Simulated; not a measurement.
Single-point calculation, with input and output: ReS

ReS (Fm-3m, 2 atoms in the cell), computed with DFT PBE, scalar-relativistic, plane waves, PAW, spin-polarised.

The structure was built on a prototype by a generator; it need not be a known phase. It belongs to a series of runs on one base structure; here: volume fm: 1.18 V/V0. Figures and captions count atoms from 1; the log counts them from 0 in places.

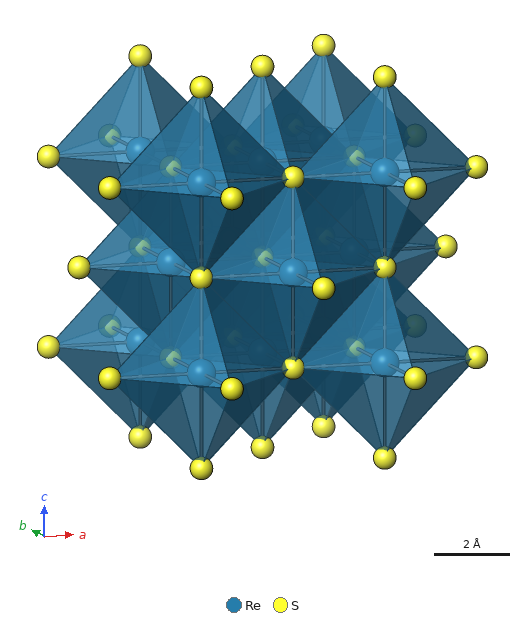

*The structure as given in the input (polyhedral view of the cell 4 times as large as that of the calculation, set on its symmetry axes, seen slightly off an axis; polyhedra are completed across the faces of the cell).*

## Input
```yaml
crystal:
  lattice:
    - [0.0, 2.6013323207, 2.6013323207]
    - [2.6013323207, 0.0, 2.6013323207]
    - [2.6013323207, 2.6013323207, 0.0]
  atoms:
    - { symbol: Re, position: [0.0, 0.0, 0.0], spin: 3.5 }
    - { symbol: S, position: [0.5, 0.5, 0.5] }
basis:
  ecutwfc: 420
kpoints:
  mp_grid: { grid: [14, 14, 14] }
hamiltonian:
  xc: pbe
scf:
  occupations: { method: gaussian, width: 0.1 }
  lower_state_search: "off"
output:
  forces: true
  stress: true
  eigenvalues: true
  populations: true
  write_density: true
  write_potential: true
  elf: true
  volumetric_format: npy
magnetization:
  spin_polarized: true
```

Machine: 1 thread of Intel Xeon @ 2.50GHz (Skylake/Cascade Lake), 189 GiB of memory available, shared host.

Launch command:
```bash
dft run input.yaml --threads 1 --pin off --max-ram 2560MiB --backend cpu --events-out ev --progress --plain --runs-dir out
```

## What the program printed
```
Engine: dft, x86_64-unknown-linux-gnu
Pseudopotentials: kind: paw
Pseudopotential: Re, paw, valence charge 15, recommended cutoff 420 eV (normal), Re.paw
Pseudopotential: S, paw, valence charge 6, recommended cutoff 420 eV (normal), S.paw
Functional definition: PBE
  parameter kappa = 0.804
  parameter beta = 0.06672455060314922
  exchange = pbe_x(kappa = kappa, mu = beta*pi^2/3)
  correlation = pbe_c(beta = beta)
Crystal: 2 atoms, lattice volume = 35.206 Å³
Basis set: ecut = 420 eV, 701 PW (Γ), exchange–correlation on 50×50×50 points (8 copies of the dense FFT grid, shifted against one another)
Bands: 17, of which v1, the nominal top of the filled ones, is band 11 counted from 1 (10 counted from 0)
Symmetry: 48 space group operations
Space group: Fm-3m (ITA 225), of the structure as read, at distance tolerance 3.3e-5 Å
Magnetic group: BNS 225.116 (UNI 1618), of the structure as read, at distance tolerance 3.3e-5 Å
k-points: 104 of 2744
Non-local potential: Re, projectors of the file, l = 0: 3, l = 1: 2, l = 2: 2, l = 3: 1
Non-local potential: S, projectors of the file, l = 0: 2, l = 1: 2, l = 2: 2
PAW form: soft (Blöchl's): semilocal exchange-correlation on the pseudo side does not see the compensation charge
PAW one-centre angular grid: Re, 590 points (default); XC on 64 Gauss nodes
PAW one-centre angular grid: S, 110 points (default); XC on 64 Gauss nodes
Initial density: superposition of atomic densities (chi_scale 0.1, normalization cell)
Starting moments: Σ|m| = 3.5 μB on 1 of 2 sites
Initial wavefunctions: pseudopotential atomic-orbital guess
Functional: x = pbe(κ = 0.804, μ = 0.2195149727645171), c = pbe(β = 0.06672455060314922)
iter 1 solved again at ethr=5.30e-4 eV; its pass at ethr=3.10e-3 eV (dr2=1.11e-1 eV) is discarded
SCF iter   1: F=—  HF=-11767.680696 eV  |F-HF|=—  |Δ(HF+E_count)|=         —  Δρ=2.99e-2 (↑2.99e-2 ↓2.14e-2)  dr2=1.12e-1  dr2_m=1.43e-1  M=2.664 μB ∫|m|=2.677 μB  β_m=0.30  ethr=5.30e-4  ⟨swp⟩=1.0  Hψ=23914  notcnv=0
Mixer restart at iter 1: flushing history
preconditioner: auto → Kerker (q_TF=auto, 2.503 Å⁻¹)  [metal: Δε(μ)=0.001 eV  Ē_g=10.295 eV  σ=0.100 eV  W_gap=0.01  n_scr=14 (ndim 8)  ℏωp=22.6 eV  f_vac=0.000  D(μ)=1.72/eV (n_scr^D=14)]
spin=Collinear: Kerker preconditioning applied to the charge; magnetization (m = ρ↑ − ρ↓) channel mixes plain (no charge-response kernel on spin).
spin-set hold released at iteration 1 (the charge has settled, or the pull on large starting moments outlasts its swing): the magnetisation degrees of freedom join the quasi-Newton model from the next iteration; the mixer history was flushed
SCF iter   2: F=—  HF=-11767.729096 eV  |F-HF|=—  |Δ(HF+E_count)|=   4.84e-2  Δρ=2.30e-2 (↑2.30e-2 ↓1.71e-2)  dr2=5.92e-2  dr2_m=9.08e-2  M=2.582 μB ∫|m|=2.597 μB  β_m=0.65  ethr=5.30e-4  ⟨swp⟩=1.0  Hψ=3536  notcnv=0
SCF iter   3: F=—  HF=-11767.828017 eV  |F-HF|=—  |Δ(HF+E_count)|=   9.89e-2  Δρ=4.69e-3 (↑4.69e-3 ↓4.23e-3)  dr2=5.11e-4  dr2_m=6.15e-3  M=2.236 μB ∫|m|=2.257 μB  β_m=0.82  ethr=2.82e-4  ⟨swp⟩=2.9  Hψ=6933  notcnv=0
SCF iter   4: F=—  HF=-11767.837473 eV  |F-HF|=—  |Δ(HF+E_count)|=   9.46e-3  Δρ=1.25e-3 (↑8.40e-4 ↓1.25e-3)  dr2=6.18e-4  dr2_m=2.05e-4  M=2.128 μB ∫|m|=2.143 μB  β_m=0.91  ethr=2.43e-6  ⟨swp⟩=2.0  Hψ=5996  notcnv=0  defer=1
SCF iter   5: F=—  HF=-11767.837970 eV  |F-HF|=—  |Δ(HF+E_count)|=   4.97e-4  Δρ=2.44e-4 (↑2.44e-4 ↓1.33e-4)  dr2=2.63e-5  dr2_m=2.62e-6  M=2.104 μB ∫|m|=2.116 μB  β_m=0.94  ethr=2.43e-6  ⟨swp⟩=2.0  Hψ=5375  notcnv=0  defer=1
SCF iter   6: F=—  HF=-11767.837975 eV  |F-HF|=—  |Δ(HF+E_count)|=   5.28e-6  Δρ=6.76e-5 (↑6.76e-5 ↓5.32e-5)  dr2=1.51e-6  dr2_m=8.08e-7  M=2.104 μB ∫|m|=2.116 μB  β_m=0.97  ethr=1.25e-7  ⟨swp⟩=2.6  Hψ=5483  notcnv=0  defer=1
SCF iter   7: F=—  HF=-11767.837976 eV  |F-HF|=—  |Δ(HF+E_count)|=   1.36e-6  Δρ=1.02e-5 (↑1.02e-5 ↓1.02e-5)  dr2=1.42e-7  dr2_m=2.01e-9  M=2.103 μB ∫|m|=2.115 μB  β_m=0.99  ethr=7.20e-9  ⟨swp⟩=2.0  Hψ=5293  notcnv=0  defer=1
SCF iter   8: F=-11767.837976 eV  HF=-11767.837976 eV  |F-HF|=2.29e-10  |Δ(HF+E_count)|=   8.04e-8  Δρ=3.15e-6 (↑3.15e-6 ↓2.31e-6)  dr2=1.10e-8  dr2_m=4.37e-10  M=2.103 μB ∫|m|=2.115 μB  ethr=4.76e-10  ⟨swp⟩=8.2  Hψ=18484  notcnv=0
SCF 1 converged in 8 iterations: F = -11767.837976 eV  dr2 = 1.10e-8
  greatest PAW one-centre occupation: 0.999 electrons in one spin orbital (limit 2), on the Re atom at site 0 (counted from 0), in its partial waves of l = 0
SCF converged after 8 iterations
Magnetization: 2.1027 μB (11.5514 up, 9.4486 down)
Absolute magnetization: 2.1146 μB (∫|ρ↑−ρ↓|, with the PAW one-centre terms)
Spin contamination: 0.0122 ħ² per cell (⟨S²⟩ above its minimum at these occupations)
Per-site moments (μB) at R_I (Å): [(1.5985725118700416, 1.07304958228875), (0.03997871273088535, 1.07304958228875)]
Free energy (F): -11767.837976 eV
Harris-Foulkes:  -11767.837976 eV  (|F-HF|=2.29e-10)
Internal energy: -11767.829074 eV  (E = F + TS)
E sigma→0 (E₀):  -11767.833525 eV
Entropy (-TS):   -0.008902 eV (-4.451 meV/atom)
Fermi energy:    14.564427 eV
--- Per-component energies (eV) ---
  E_band       = -175.432451
  E_kinetic    = 642.641528
  E_local      = -1250.605454  (includes V_loc(G=0)·N_el)
  E_nonlocal   = 81.947835
  E_hartree    = 443.080929
  E_xc         = -496.921245
  E_vxc        = -386.488450  (∫ρ·V_xc dr)
  E_paw        = -9260.514180  (= ΣΔE_a)
  E_vpaw       = -149.093101  (= ΣTr[D̂ρ^β])
  E_aug_tail   = -0.000072  (compensation charges beyond the density's cutoff)
  E_ewald      = -1927.458414
  E_smearing   = -0.008902  (= −TS)
  E_closure    = -0.000000  (closes the sum)
  Σ components = -11767.837976   (vs F -11767.837976, Δ=0.00e0)
--- Forces (eV/Å), atoms counted from 1 ---
  atom   1  Re    -0.00000000     0.00000000     0.00000000
  atom   2  S      0.00000000    -0.00000000    -0.00000000
  max |Σ_I F_I| component: 2.70e-30 eV/Å
--- Stress (GPa, compression-positive) ---
      -16.442187      -0.000000      -0.000000
       -0.000000     -16.442187       0.000000
       -0.000000       0.000000     -16.442187
  P = ⅓ Tr σ = -16.4422 GPa (-164.422 kbar)
--- Band table (eV; the first three rows and the last of 208) ---
  k-point 0 ↑: bands = ["-65.9488", "-27.9746", "-27.9746", "-27.9746", "-1.2313", "11.6592", "11.6592", "11.6592", "11.8372", "11.8372", "11.8372", "12.2593", "12.2593", "15.3602", "23.4558", "26.0084", "26.0084"]
  k-point 1 ↑: bands = ["-65.9487", "-27.9774", "-27.9750", "-27.9750", "-1.1683", "10.9039", "11.0395", "11.0395", "11.9506", "11.9506", "12.2333", "12.9251", "12.9251", "15.7753", "23.4674", "25.6400", "25.7762"]
  k-point 2 ↑: bands = ["-65.9485", "-27.9855", "-27.9760", "-27.9760", "-0.9849", "9.8527", "10.3262", "10.3262", "12.1479", "12.1479", "12.4942", "13.9085", "13.9085", "16.7235", "23.0790", "25.0284", "25.0284"]
  k-point 103 ↓: bands = ["-65.0929", "-26.8930", "-26.8862", "-26.8751", "0.3711", "8.6796", "8.6947", "9.0105", "13.9953", "14.7196", "14.8601", "15.6838", "15.7928", "20.0091", "22.7662", "23.0035", "23.1442"]
--- Löwdin populations: 2 sites ---
  site symbol       q [e]    m [muB]
     0     Re     14.6404     2.0721
     1      S      6.1782     0.0240
  spilling = 0.008640 (of n_electrons = 21.000000)
```

## File populations.tsv
```
# site	symbol	l	j	q_up	q_dn
# orbitals = lowdin
# n_electrons = 21.000000
# spilling = 0.008640
0	Re	0_5S	-	0.993650	0.993363
0	Re	0_6S	-	0.392676	0.269301
0	Re	1_5P	-	2.997596	2.997601
0	Re	2_5D	-	3.972336	2.023860
1	S	0_3S	-	0.875420	0.857751
1	S	1_3P	-	2.225662	2.219349
```

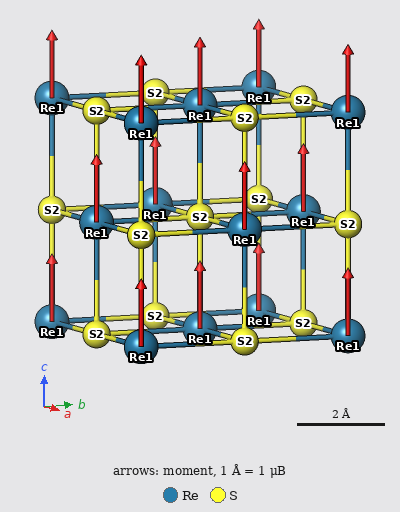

*Magnetic moments of the sites as red arrows (ball-and-stick view of the cell 4 times as large as that of the calculation, set on its symmetry axes, seen slightly off an axis; atoms are numbered from 1 in the order of the input); small moments hardly show. The run is collinear, so the axis drawn is arbitrary.*

Site moments: Re1 (1.60 μB). They are counted near the atoms and needn't add up to the moment of the cell.

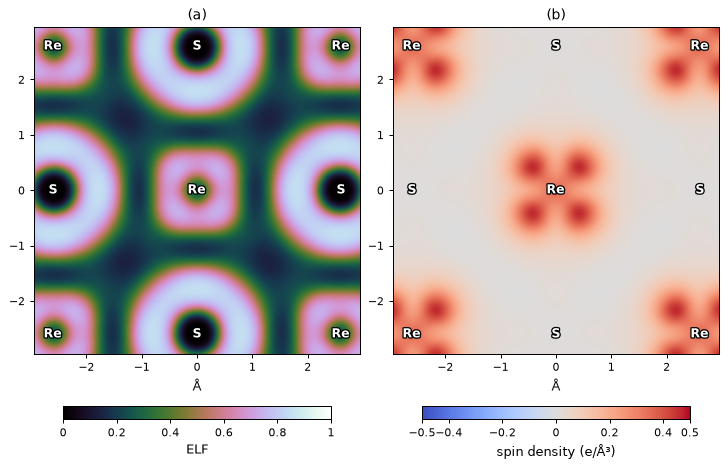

*(a) electron localisation function; (b) spin density (up minus down) on the (100) plane of the conventional cell.*

Re–S (2.60 Å): the ELF is about 0.35 at the midpoint (a polar contact without a shared pair, in a metal). The strong features right at Re lie inside the PAW spheres (semicore, d or f shells) and say nothing about bonding. The cell of the calculation (2 atoms) carries 2.1 μB net. Core electrons are frozen (PAW), so the fields are smoothed inside the atomic spheres.

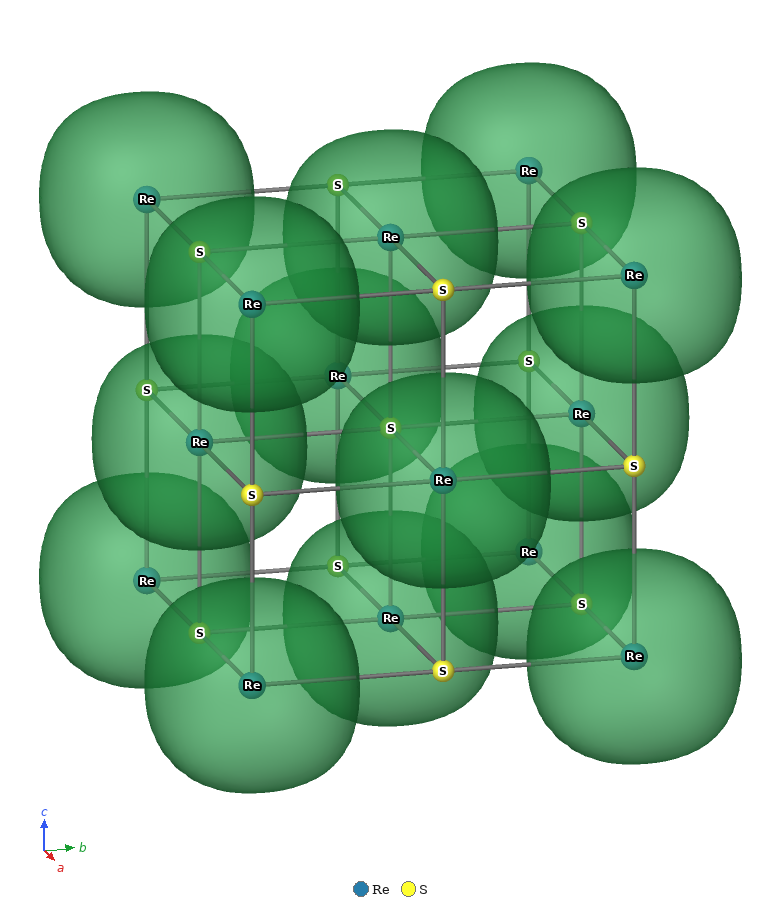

*Isosurface of the spin density (up minus down) at +0.03 e/Å³ (green), seen slightly off an axis. Sticks mark near contacts. The outline is the cell set on symmetry axes.*

The cell of the calculation (2 atoms) carries 2.1 μB net.

## Results in brief

- outcome: converged
- space group (tolerance 0.01 Å): Fm-3m (225)
- electrons treated: 21
- free energy: −11767.8380 eV
- Fermi energy: 14.564 eV
- gap on the k-point mesh: none (metallic)
- net moment of the cell: 2.10 μB
- integrated absolute moment: 2.11 μB
- pressure: −16.44 GPa
- largest force (length of the vector): under 0.001 eV/Å
- wall time: 13 s
- peak memory: 0.4 GiB

Spin–orbit coupling is left out, which matters for Re. The cell is under a tension of 16.4 GPa at this level, so it is not at its equilibrium volume.
